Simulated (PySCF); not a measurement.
## CuH: NMR shielding calculation

The run: NMR shielding calculation of CuH. Method and program: GIAO PBE0/pcSseg-1 NMR shielding, non-relativistic, IEF-PCM acetonitrile (PySCF 2.14.0).

The geometry comes from this level: PBE0-D3(BJ)/def2-SVP. It belongs to a series of runs on one base structure; here: solvent acetonitrile. Figures and captions count atoms from 1; the log counts them from 0 in places.

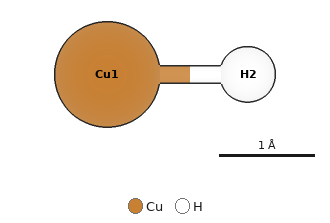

**Figure 1.** The structure as given in the input (ball-and-stick view, seen on its broad side; atoms are numbered from 1 in the order of the input). Sticks mark near contacts.

The input
```
{"job": {"kind": "nmr", "xc": "PBE0", "basis": "pcSseg-1", "solvent": "acetonitrile", "pop": true}, "charge": 0, "multiplicity": 1}
Cu     0.736664    -0.002760    -0.002494
H     -0.739232     0.004583    -0.011317
```

The first line tells a small driver script what to run in PySCF; the rest is the geometry in Å.

Run on 1 CPU thread, shared host.

Launched with:
```bash
OMP_NUM_THREADS=1 python <driver script> task.json out
```

Output
```
coarse grid: 9912 points
cycle   1  E = -1640.0351470870  dE =  1.279e-01  |g| = 2.833e+00  |ddm| = 1.565e+00
cycle   2  E = -1638.5221151421  dE =  1.513e+00  |g| = 5.532e+00  |ddm| = 2.604e+00
cycle   3  E = -1640.6308119890  dE = -2.109e+00  |g| = 6.769e-01  |ddm| = 1.348e+00
cycle   4  E = -1640.6753988181  dE = -4.459e-02  |g| = 1.032e-01  |ddm| = 3.706e-01
cycle   5  E = -1640.6766094082  dE = -1.211e-03  |g| = 9.259e-03  |ddm| = 8.123e-02
cycle   6  E = -1640.6766652141  dE = -5.581e-05  |g| = 1.038e-02  |ddm| = 3.309e-02
cycle   7  E = -1640.6766794341  dE = -1.422e-05  |g| = 3.429e-03  |ddm| = 1.338e-02
cycle   8  E = -1640.6766806412  dE = -1.207e-06  |g| = 2.263e-04  |ddm| = 3.328e-03
final grid: 18416 points
cycle   9  E = -1640.6766781945  dE =  2.168e-08  |g| = 6.378e-04  |ddm| = 3.647e-04
cycle  10  E = -1640.6766780229  dE =  1.716e-07  |g| = 1.671e-03  |ddm| = 6.981e-04
cycle  11  E = -1640.6766782244  dE = -2.015e-07  |g| = 7.551e-06  |ddm| = 5.025e-04
cycle  12  E = -1640.6766782244  dE = -1.364e-11  |g| = 1.786e-06  |ddm| = 1.102e-05
```

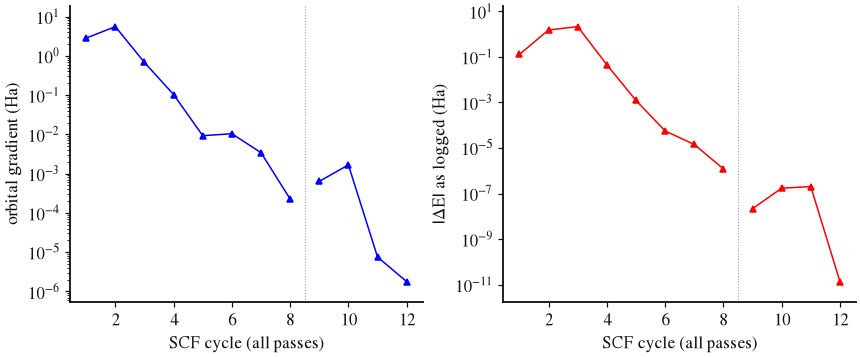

**Figure 2.** Convergence of the self-consistent field: orbital gradient and size of the energy change against the SCF cycle. The dotted line marks the change from a coarse to the final integration grid. The first 8 cycles use a coarse grid, the final grid takes over at cycle 9, and the field converges after 12 cycles in all.

```
converged SCF energy = -1640.6766782244

GIAO shielding tensors (ppm)
atom      isotropic    diamagn.    paramagn.     s11        s22        s33       span
  0 Cu    1733.761    2402.246    -668.485   1398.028   1398.029   2405.226   1007.199
  1 H       32.699      28.867       3.832     27.365     27.365     43.369     16.004
```

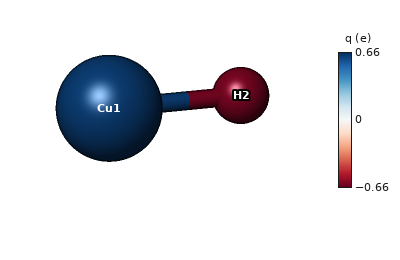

**Figure 3.** ESP-fitted charges, as the colour of each atom (ball-and-stick view, seen at a tilt; atoms are numbered from 1 in the order of the input). By element: Cu +0.62 and H −0.62 e.

Summary

| quantity | value |
| --- | --- |
| outcome | converged |
| total energy | −1640.676678 hartree |
| HOMO | −5.81 eV |
| LUMO | −0.41 eV |
| dipole moment | 4.58 D |
| isotropic shielding, Cu | 1733.8 ppm |
| isotropic shielding, H | 32.7 ppm |
| wall time | 1.7 s |
| peak memory | 0.28 GiB |

Hardware: one thread of Arm Neoverse V1. The machine was shared with other jobs.
